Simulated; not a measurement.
# B on Pb(110): change of the work function

Wanted: Δφ(θ) for B/Pb(110), starting from the hollow site.

Calculated with an electronic-structure code; plane-wave DFT, PBE, built-in PAW, in the first sound run; inputs show where later runs differ.

## 1. Starting point

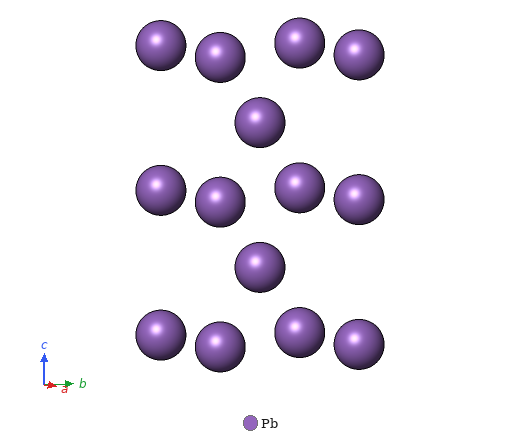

The starting structure, seen from the side, with the c axis up (lead purple). Some periodic images of atoms are drawn too.

The cell holds 5 atoms: 5 Pb. Its edges and angles: a = 4.950 Å, b = 3.500 Å, c = 25.000 Å, α = 90.0°, β = 90.0°, γ = 90.0°. Vacuum lies along c.

As a file:

```cif
data_structure
_symmetry_space_group_name_H-M 'P 1'
_symmetry_Int_Tables_number 1
_cell_length_a 4.9500
_cell_length_b 3.5002
_cell_length_c 25.0004
_cell_angle_alpha 90.000
_cell_angle_beta 90.000
_cell_angle_gamma 90.000
_cell_volume 433.15
loop_
_atom_site_label
_atom_site_type_symbol
_atom_site_fract_x
_atom_site_fract_y
_atom_site_fract_z
_atom_site_occupancy
Pb1 Pb 0.00000 0.00000 0.35999 1
Pb2 Pb 0.50000 0.50000 0.43000 1
Pb3 Pb 0.00000 0.00000 0.50000 1
Pb4 Pb 0.50000 0.50000 0.57000 1
Pb5 Pb 0.00000 0.00000 0.64001 1
```

## 2. The clean slab

The bare slab comes first, as the zero from which every change is counted. The two lowest layers are held at bulk places and the upper ones relax. The dipole correction removes the false field that a one-sided slab makes across the periodic vacuum, so each face gets a flat vacuum level of its own.

File input.yaml:

```yaml
crystal:
  lattice:
    - [4.95, 0.0, 0.0]
    - [0.0, 3.5001785669, 0.0]
    - [0.0, 0.0, 25.0003571337]
  atoms:
    - { symbol: Pb, position: [0.0, 0.0, 0.3599948573] }
    - { symbol: Pb, position: [0.5, 0.5, 0.4299974287] }
    - { symbol: Pb, position: [0.0, 0.0, 0.5] }
    - { symbol: Pb, position: [0.5, 0.5, 0.5700025713] }
    - { symbol: Pb, position: [0.0, 0.0, 0.6400051427] }
kpoints:
  mp_grid: { grid: [6, 9, 1] }
hamiltonian:
  xc: pbe
scf:
  occupations: { method: fermi_dirac, width: 0.1 }
  convergence: { dr2_threshold: 1.0e-08 }
efield:
  axis: 3
  dipole_correction: true
  ramp_position: 0.97
  ramp_width: 0.06
relax:
  f_tol: 0.02
  max_steps: 60
  constraints: [{ sites: [0, 1] }]
output:
  write_potential: true
  write_density: true
  volumetric_format: npy
```

Run with:

```sh
$ dft run input.yaml --threads 4 --pin off --max-ram 12288MiB --backend cpu --events-out ev --progress --plain --runs-dir out
```

Numbers of over 12 decimals in the logs are rounded to 6 here.

Log:

```text
Engine: dft, aarch64-unknown-linux-gnu
Pseudopotentials: kind: paw
Pseudopotential: Pb, paw, valence charge 14, recommended cutoff 420 eV (normal), Pb.paw
Functional definition: PBE
  parameter kappa = 0.804
  parameter beta = 0.066725
  exchange = pbe_x(kappa = kappa, mu = beta*pi^2/3)
  correlation = pbe_c(beta = beta)
Crystal: 5 atoms, lattice volume = 433.153 Å³
Basis set: ecut = 420 eV, 8469 PW (Γ), exchange–correlation on 72×48×360 points (8 copies of the dense FFT grid, shifted against one another)
Bands: 42, of which v1, the nominal top of the filled ones, is band 35 counted from 1 (34 counted from 0)
Symmetry: 4 space group operations
k-points: 20 of 54
Non-local potential: Pb, projectors of the file, l = 0: 2, l = 1: 2, l = 2: 2, l = 3: 2
PAW form: soft (Blöchl's): semilocal exchange-correlation on the pseudo side does not see the compensation charge
PAW one-centre angular grid: Pb, 590 points (default); XC on 64 Gauss nodes
Initial density: superposition of atomic densities (neutral atoms: chi_scale 0, normalization atom), corrected by the library's trained network
Initial wavefunctions: pseudopotential atomic-orbital guess
Functional: x = pbe(κ = 0.804, μ = 0.219515), c = pbe(β = 0.066725)
SCF iter   1: F=—  HF=-59531.308527 eV  |F-HF|=—  |Δ(HF+E_count)|=         —  Δρ=9.04e-4  dr2=2.51e-2  ethr=1.77e-3  p=0.000 e·Å  D=8.96e-15 V/Å  ΔV_dip=-0.00 eV  dr2_dipole=5.36e-8  V_vac-E_F(+/−)=3.57/3.57 eV  ⟨swp⟩=8.7  Hψ=3744  notcnv=0
efield: sawtooth ramp at fractional position 0.9700 (set: `efield.ramp_position`, or a place that a band, a saddle search or an elastic batch's reference lends), width 0.0600; the density the first Hamiltonian is built on has a dipole p = 0.000 e·Å; the dipole correction subtracts the counter field D = 8.96e-15 V/Å, which shifts the + side's vacuum level by -0.00 eV against the − side's; the planar-averaged density in the ramp window peaks in size at 7.3e-6 e/Å³
preconditioner: auto → LDOS  [metal: Δε(μ)=0.038 eV  Ē_g=15.531 eV  σ=0.100 eV  W_gap=0.09  n_scr=56 (ndim 8)  ℏωp=14.9 eV  f_vac=0.580  D(μ)=3.91/eV (n_scr^D=12)  β→1.0]
SCF iter   2: F=—  HF=-59531.309536 eV  |F-HF|=—  |Δ(HF+E_count)|=   1.01e-3  Δρ=3.46e-4  dr2=5.80e-4  ethr=3.58e-5  p=-0.000 e·Å  D=-2.64e-6 V/Å  ΔV_dip=0.00 eV  dr2_dipole=4.47e-8  V_vac-E_F(+/−)=3.64/3.64 eV  ⟨swp⟩=3.3  Hψ=1795  notcnv=0  defer=1
SCF iter   3: F=—  HF=-59531.309758 eV  |F-HF|=—  |Δ(HF+E_count)|=   2.22e-4  Δρ=2.55e-4  dr2=4.81e-4  ethr=8.28e-7  p=-0.000 e·Å  D=-9.42e-7 V/Å  ΔV_dip=0.00 eV  dr2_dipole=8.87e-10  V_vac-E_F(+/−)=3.66/3.66 eV  ⟨swp⟩=2.2  Hψ=1591  notcnv=0  defer=1
SCF iter   4: F=—  HF=-59531.309639 eV  |F-HF|=—  |Δ(HF+E_count)|=   1.19e-4  Δρ=4.75e-5  dr2=1.80e-5  ethr=6.87e-7  p=-0.000 e·Å  D=-5.70e-7 V/Å  ΔV_dip=0.00 eV  dr2_dipole=1.05e-9  V_vac-E_F(+/−)=3.67/3.67 eV  ⟨swp⟩=2.0  Hψ=1535  notcnv=0  defer=1
SCF iter   5: F=—  HF=-59531.309632 eV  |F-HF|=—  |Δ(HF+E_count)|=   6.63e-6  Δρ=1.89e-5  dr2=2.06e-6  ethr=2.58e-8  p=0.000 e·Å  D=2.22e-7 V/Å  ΔV_dip=-0.00 eV  dr2_dipole=5.69e-13  V_vac-E_F(+/−)=3.67/3.67 eV  ⟨swp⟩=2.0  Hψ=1539  notcnv=0  defer=1
SCF iter   6: F=—  HF=-59531.309660 eV  |F-HF|=—  |Δ(HF+E_count)|=   2.79e-5  Δρ=4.54e-6  dr2=2.53e-7  ethr=2.95e-9  p=0.000 e·Å  D=1.64e-7 V/Å  ΔV_dip=-0.00 eV  dr2_dipole=3.57e-12  V_vac-E_F(+/−)=3.67/3.67 eV  ⟨swp⟩=2.0  Hψ=1545  notcnv=0  defer=1
SCF iter   7: F=—  HF=-59531.309660 eV  |F-HF|=—  |Δ(HF+E_count)|=   1.06e-7  Δρ=1.02e-6  dr2=1.09e-8  ethr=3.62e-10  p=0.000 e·Å  D=4.84e-8 V/Å  ΔV_dip=-0.00 eV  dr2_dipole=1.59e-13  V_vac-E_F(+/−)=3.67/3.67 eV  ⟨swp⟩=2.9  Hψ=1638  notcnv=0  defer=1
SCF iter   8: F=-59531.309660 eV  HF=-59531.309660 eV  |F-HF|=4.37e-11  |Δ(HF+E_count)|=   1.26e-8  Δρ=2.81e-7  dr2=5.90e-10  ethr=1.43e-11  p=0.000 e·Å  D=8.51e-9 V/Å  ΔV_dip=-0.00 eV  dr2_dipole=3.32e-15  V_vac-E_F(+/−)=3.67/3.67 eV  ⟨swp⟩=9.2  Hψ=5533  notcnv=0
SCF 1 converged in 8 iterations: F = -59531.309660 eV  dr2 = 5.90e-10
  greatest PAW one-centre occupation: 0.979 electrons in one spin orbital (limit 2), on the Pb atom at site 4 (counted from 0), in its partial waves of l = 2
relax step   1: F+E_penalty+E_count = -59531.30966026 eV  Δ(F+E_penalty+E_count) = +0.000e0 eV  max|allowed force component| = 3.240e-1 eV/Å  Δτ_max = 0.0000 Å  (8 SCF iters, accepted)
Initial density: handed on by an earlier stage of this run
Initial wavefunctions: those handed on with the density
iter 1 solved again at ethr=1.41e-5 eV; its pass at ethr=3.10e-3 eV (dr2=9.86e-3 eV) is discarded
SCF iter   1: F=—  HF=-59531.335035 eV  |F-HF|=—  |Δ(HF+E_count)|=         —  Δρ=5.66e-4  dr2=1.09e-2  ethr=1.41e-5  p=0.000 e·Å  D=8.07e-8 V/Å  ΔV_dip=-0.00 eV  dr2_dipole=3.39e-3  V_vac-E_F(+/−)=3.68/3.68 eV  ⟨swp⟩=2.0  Hψ=2994  notcnv=0  defer=2
efield: sawtooth ramp at fractional position 0.9700 (set: `efield.ramp_position`, or a place that a band, a saddle search or an elastic batch's reference lends), width 0.0600; the density the first Hamiltonian is built on has a dipole p = 0.000 e·Å; the dipole correction subtracts the counter field D = 8.07e-8 V/Å, which shifts the + side's vacuum level by -0.00 eV against the − side's; the planar-averaged density in the ramp window peaks in size at 4.5e-7 e/Å³
preconditioner: auto → LDOS  [metal: Δε(μ)=0.011 eV  Ē_g=15.551 eV  σ=0.100 eV  W_gap=0.03  n_scr=56 (ndim 8)  ℏωp=14.9 eV  f_vac=0.581  D(μ)=3.94/eV (n_scr^D=12)  β→1.0]
SCF iter   2: F=—  HF=-59531.334228 eV  |F-HF|=—  |Δ(HF+E_count)|=   8.07e-4  Δρ=1.55e-4  dr2=8.50e-4  ethr=1.41e-5  p=-0.002 e·Å  D=-8.05e-4 V/Å  ΔV_dip=0.02 eV  dr2_dipole=2.88e-4  V_vac-E_F(+/−)=3.69/3.67 eV  ⟨swp⟩=1.5  Hψ=848  notcnv=0  defer=2
SCF iter   3: F=—  HF=-59531.334272 eV  |F-HF|=—  |Δ(HF+E_count)|=   4.33e-5  Δρ=1.08e-4  dr2=7.84e-5  ethr=1.21e-6  p=-0.002 e·Å  D=-8.61e-4 V/Å  ΔV_dip=0.02 eV  dr2_dipole=7.25e-6  V_vac-E_F(+/−)=3.69/3.67 eV  ⟨swp⟩=3.0  Hψ=1617  notcnv=0  defer=2
SCF iter   4: F=—  HF=-59531.334250 eV  |F-HF|=—  |Δ(HF+E_count)|=   2.20e-5  Δρ=2.41e-5  dr2=8.84e-6  ethr=1.12e-7  p=-0.002 e·Å  D=-8.13e-4 V/Å  ΔV_dip=0.02 eV  dr2_dipole=1.20e-6  V_vac-E_F(+/−)=3.69/3.67 eV  ⟨swp⟩=2.0  Hψ=1539  notcnv=0  defer=2
SCF iter   5: F=—  HF=-59531.334281 eV  |F-HF|=—  |Δ(HF+E_count)|=   3.18e-5  Δρ=5.79e-6  dr2=4.61e-7  ethr=1.26e-8  p=-0.002 e·Å  D=-7.61e-4 V/Å  ΔV_dip=0.02 eV  dr2_dipole=3.38e-9  V_vac-E_F(+/−)=3.69/3.67 eV  ⟨swp⟩=2.9  Hψ=1583  notcnv=0  defer=2
SCF iter   6: F=—  HF=-59531.334281 eV  |F-HF|=—  |Δ(HF+E_count)|=   7.40e-8  Δρ=2.87e-6  dr2=6.06e-8  ethr=6.59e-10  p=-0.002 e·Å  D=-7.18e-4 V/Å  ΔV_dip=0.02 eV  dr2_dipole=4.79e-9  V_vac-E_F(+/−)=3.69/3.67 eV  ⟨swp⟩=2.8  Hψ=1572  notcnv=0  defer=2
SCF iter   7: F=-59531.334281 eV  HF=-59531.334281 eV  |F-HF|=3.74e-9  |Δ(HF+E_count)|=   2.82e-9  Δρ=5.51e-7  dr2=2.33e-9  ethr=1.43e-11  p=-0.002 e·Å  D=-7.02e-4 V/Å  ΔV_dip=0.02 eV  dr2_dipole=3.54e-10  V_vac-E_F(+/−)=3.69/3.67 eV  ⟨swp⟩=9.9  Hψ=6214  notcnv=0
SCF 2 converged in 7 iterations: F = -59531.334281 eV  dr2 = 2.33e-9
  greatest PAW one-centre occupation: 0.979 electrons in one spin orbital (limit 2), on the Pb atom at site 0 (counted from 0), in its partial waves of l = 2
relax step   2: F+E_penalty+E_count = -59531.33428150 eV  Δ(F+E_penalty+E_count) = -2.462e-2 eV  max|allowed force component| = 9.831e-2 eV/Å  Δτ_max = 0.1002 Å  (7 SCF iters, accepted)
SCF iter   1: F=—  HF=-59531.337286 eV  |F-HF|=—  |Δ(HF+E_count)|=         —  Δρ=2.97e-4  dr2=9.08e-4  ethr=3.44e-5  p=-0.002 e·Å  D=-7.02e-4 V/Å  ΔV_dip=0.02 eV  dr2_dipole=2.04e-4  V_vac-E_F(+/−)=3.69/3.68 eV  ⟨swp⟩=3.8  Hψ=2238  notcnv=0  defer=3
efield: sawtooth ramp at fractional position 0.9700 (set: `efield.ramp_position`, or a place that a band, a saddle search or an elastic batch's reference lends), width 0.0600; the density the first Hamiltonian is built on has a dipole p = -0.002 e·Å; the dipole correction subtracts the counter field D = -7.02e-4 V/Å, which shifts the + side's vacuum level by +0.02 eV against the − side's; the planar-averaged density in the ramp window peaks in size at 5.2e-7 e/Å³
preconditioner: auto → LDOS  [metal: Δε(μ)=0.014 eV  Ē_g=15.566 eV  σ=0.100 eV  W_gap=0.03  n_scr=56 (ndim 8)  ℏωp=14.9 eV  f_vac=0.582  D(μ)=3.95/eV (n_scr^D=12)  β→1.0]
SCF iter   2: F=—  HF=-59531.337177 eV  |F-HF|=—  |Δ(HF+E_count)|=   1.09e-4  Δρ=8.02e-5  dr2=5.76e-5  ethr=1.30e-6  p=-0.003 e·Å  D=-1.13e-3 V/Å  ΔV_dip=0.03 eV  dr2_dipole=3.45e-6  V_vac-E_F(+/−)=3.70/3.67 eV  ⟨swp⟩=2.0  Hψ=1201  notcnv=0  defer=3
SCF iter   3: F=—  HF=-59531.337190 eV  |F-HF|=—  |Δ(HF+E_count)|=   1.26e-5  Δρ=4.85e-5  dr2=1.71e-5  ethr=8.23e-8  p=-0.003 e·Å  D=-1.15e-3 V/Å  ΔV_dip=0.03 eV  dr2_dipole=2.49e-7  V_vac-E_F(+/−)=3.70/3.67 eV  ⟨swp⟩=2.0  Hψ=1555  notcnv=0  defer=3
SCF iter   4: F=—  HF=-59531.337192 eV  |F-HF|=—  |Δ(HF+E_count)|=   2.30e-6  Δρ=1.69e-5  dr2=1.97e-6  ethr=2.44e-8  p=-0.003 e·Å  D=-1.13e-3 V/Å  ΔV_dip=0.03 eV  dr2_dipole=6.23e-9  V_vac-E_F(+/−)=3.70/3.67 eV  ⟨swp⟩=2.0  Hψ=1550  notcnv=0  defer=3
SCF iter   5: F=—  HF=-59531.337224 eV  |F-HF|=—  |Δ(HF+E_count)|=   3.16e-5  Δρ=3.86e-6  dr2=1.31e-7  ethr=2.81e-9  p=-0.003 e·Å  D=-1.11e-3 V/Å  ΔV_dip=0.03 eV  dr2_dipole=2.23e-8  V_vac-E_F(+/−)=3.70/3.67 eV  ⟨swp⟩=2.0  Hψ=1498  notcnv=0  defer=3
SCF iter   6: F=—  HF=-59531.337224 eV  |F-HF|=—  |Δ(HF+E_count)|=   3.14e-8  Δρ=1.68e-6  dr2=2.43e-8  ethr=1.87e-10  p=-0.003 e·Å  D=-1.09e-3 V/Å  ΔV_dip=0.03 eV  dr2_dipole=2.19e-10  V_vac-E_F(+/−)=3.70/3.67 eV  ⟨swp⟩=2.0  Hψ=1549  notcnv=0  defer=3
SCF iter   7: F=-59531.337224 eV  HF=-59531.337224 eV  |F-HF|=1.80e-9  |Δ(HF+E_count)|=   5.62e-9  Δρ=3.54e-7  dr2=1.12e-9  ethr=1.43e-11  p=-0.003 e·Å  D=-1.09e-3 V/Å  ΔV_dip=0.03 eV  dr2_dipole=1.92e-10  V_vac-E_F(+/−)=3.70/3.67 eV  ⟨swp⟩=9.5  Hψ=5708  notcnv=0
SCF 3 converged in 7 iterations: F = -59531.337224 eV  dr2 = 1.12e-9
relax step   3: F+E_penalty+E_count = -59531.33722378 eV  Δ(F+E_penalty+E_count) = -2.942e-3 eV  max|allowed force component| = 1.296e-2 eV/Å  Δτ_max = 0.0374 Å  (7 SCF iters, accepted)
NSCF: frozen V_eff on 20 k-points
the band table was solved once a step of the walk had ended and its energy, with any forces and stress, was formed, with the checks that follow a solve (4236 applications of the Hamiltonian). They found nothing against the state; the energy, forces and stress were not computed again (output.eigenvalues in the input reference)
WARN: The output density's exchange-correlation potential varies sharply where the density is thin. Do not read a vacuum level from v_tot or v_xc, or from such a field of the output density. On a cell that repeats whose density bears no net charge and no dipole along the vacuum's axis use v_es (v_loc + v_h of the components); under efield.dipole_correction with no amplitude use v_es + v_field, which holds any externa [...]
SCF converged after 7 iterations
Free energy (F): -59531.337224 eV
Harris-Foulkes:  -59531.337224 eV  (|F-HF|=1.80e-9)
Internal energy: -59531.217608 eV  (E = F + TS)
E sigma→0 (E₀):  -59531.277416 eV
Entropy (-TS):   -0.119615 eV (-23.923 meV/atom)
Fermi energy:    1.449110 eV
Dipole field:    D = -0.001073 V/Å  (p = -0.002570 e·Å, saw-weighted, corrected)
Work function:   Φ+ = 3.6981 eV   Φ− = 3.6713 eV
Levels:          The Fermi level and band energies are counted from a zero that moves with the ramp; work functions are not
--- Per-component energies (eV) ---
  E_band       = -846.001258
  E_kinetic    = 1441.341269
  E_local      = -50659.056200  (includes V_loc(G=0)·N_el)
  E_nonlocal   = 1747.590114
  E_hartree    = 24478.520930
  E_xc         = -1101.375292
  E_vxc        = -658.990617  (∫ρ·V_xc dr)
  E_paw        = -52027.904077  (= ΣΔE_a)
  E_vpaw       = -1673.925556  (= ΣTr[D̂ρ^β])
  E_aug_tail   = 0.000243  (compensation charges beyond the density's cutoff)
  E_efield     = 0.000001  (sawtooth field / dipole correction)
  E_vefield    = 0.001088  (∫n·V_field dr)
  E_ewald      = 16589.665404
  E_smearing   = -0.119615  (= −TS)
  E_closure    = 0.000000  (closes the sum)
  Σ components = -59531.337224   (vs F -59531.337224, Δ=0.00e0)
--- Forces (eV/Å), atoms counted from 1 ---
  atom   1  Pb     0.00000000     0.00000000     0.22668086
  atom   2  Pb     0.00000000     0.00000000    -0.22507630
  atom   3  Pb     0.00000000     0.00000000    -0.01295983
  atom   4  Pb     0.00000000     0.00000000     0.00259873
  atom   5  Pb     0.00000000     0.00000000     0.00875680
  max |Σ_I F_I| component: 2.61e-7 eV/Å
--- Band table (eV; the first three rows and the last of 20) ---
  k-point 0: bands = [... 31 lower, -0.0954, 0.0669, 0.5492, 1.9367, 2.0225, 2.2347, 3.9987, 4.3182, ... 3 higher]
  k-point 1: bands = [... 31 lower, 0.0817, 0.1172, 0.6413, 1.9788, 2.1630, 2.3799, 2.7503, 3.7768, ... 3 higher]
  k-point 2: bands = [... 31 lower, 0.0167, 0.5267, 0.6002, 1.1348, 2.0372, 2.1432, 2.5579, 2.8464, ... 3 higher]
  k-point 19: bands = [... 31 lower, -2.0262, -1.0827, -0.9651, 0.2260, 0.8160, 0.8752, 2.4011, 2.8905, ... 3 higher]
--- Relaxed structure (3 steps of the walk, 3 accepted, 0 SCFs on fresh bases) ---
  F+E_penalty+E_count = -59531.33722378 eV   max|allowed force component| = 1.296e-2 eV/Å
  atoms:
    - { symbol: Pb, position: [0.0, 0.0, 0.359995] }
    - { symbol: Pb, position: [0.5, 0.5, 0.429997] }
    - { symbol: Pb, position: [0.0, 0.0, 0.500185] }
    - { symbol: Pb, position: [0.5, 0.5, 0.575207] }
    - { symbol: Pb, position: [0.0, 0.0, 0.637503] }
```

It took 30 s on 4 threads of Arm Neoverse V1, shared host; peak memory 0.88 GiB; 2 min of CPU time.

Step by step:

```csv
step,energy less that of the first step (eV),largest force component (eV/Å)
1,0.0000,0.3240
2,-0.0246,0.0983
3,-0.0276,0.0130
```

Forces are held to the 4 operations that the run works with; a distortion that breaks them can't arise in this run.

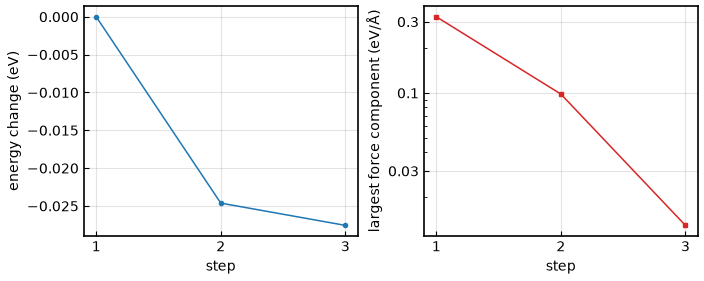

Energy and largest force along the relaxation.

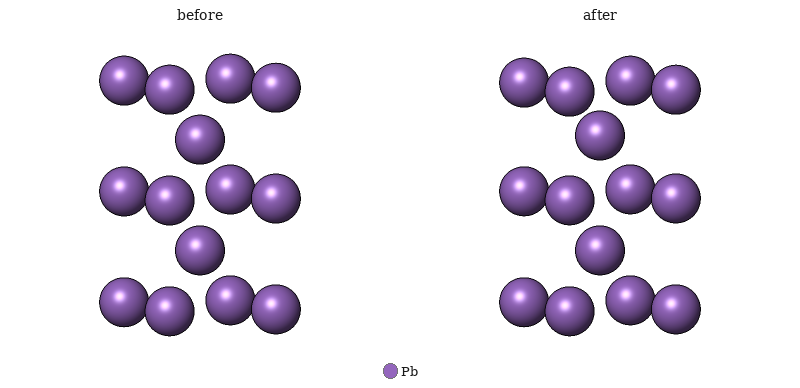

Before and after, at one scale.

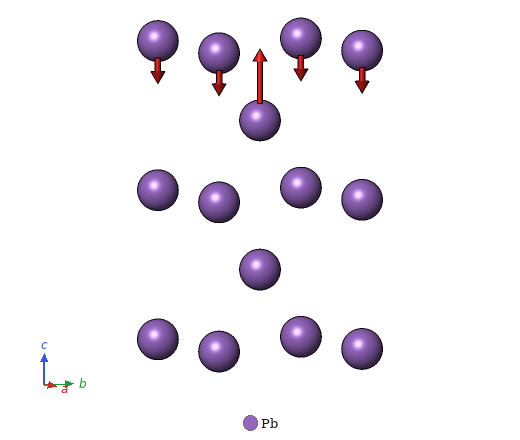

Displacements in the relaxation, exaggerated; the longest in the cell stands for 0.13 Å. Some periodic images of atoms are drawn too.

The atoms that moved most (Å):

```csv
atom,dx,dy,dz,length
Pb4,0.000,0.000,0.130,0.130
Pb5,0.000,0.000,-0.063,0.063
```

This step gave:

```yaml
energy_at_zero_smearing: -59531.2774 eV
work_function_upper_face: 3.698 eV
work_function_lower_face: 3.671 eV
dipole_along_the_normal: -0.002570 e·Å
step_between_the_vacuum_levels: 0.02684 eV
```

Running mean over 1.75 Å of the planar mean; the ramp of the sawtooth is left out. The electron's electrostatic potential energy less the Fermi level by z:

```csv
z (Å),electron's electrostatic potential energy less the Fermi level (eV)
4,3.67
5,3.67
6,3.63
7,3.22
8,-0.316
9,-4.77
10,-5.44
11,-5.45
12,-5.47
13,-4.96
14,-5.13
15,-6.43
16,-5.09
17,0.0124
18,3.31
19,3.66
20,3.69
21,3.70
```

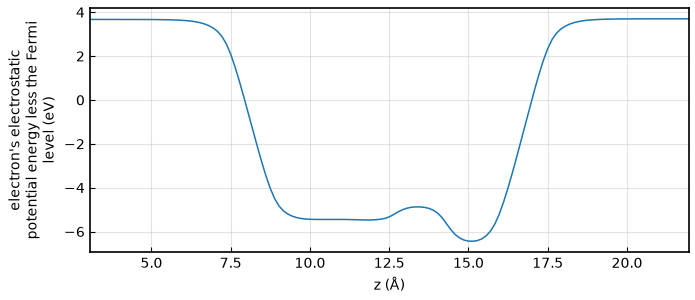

Electron's electrostatic potential energy less the Fermi level against z.

The relaxation took 3 steps and lowered the energy by 0.028 eV; the largest force on the free atoms ends at 0.013 eV/Å.

The work function of the upper face is 3.70 eV.

[end of part 1 of 6]

[Logs are printed without paths, hosts, clocks, repeated set-up lines and the standing remarks that a program may print on its own settings, such as how far it seeks lower states.]

[Hosts, paths, dates, database ids (printed as entryN), source tags and the programs' standing remarks are cut or masked in the printed files.]

[Maps of the electrostatic potential energy from the program leave out the sawtooth potential of an applied field or a dipole correction, so their vacuum need not be flat; planar profiles and work functions include it.]
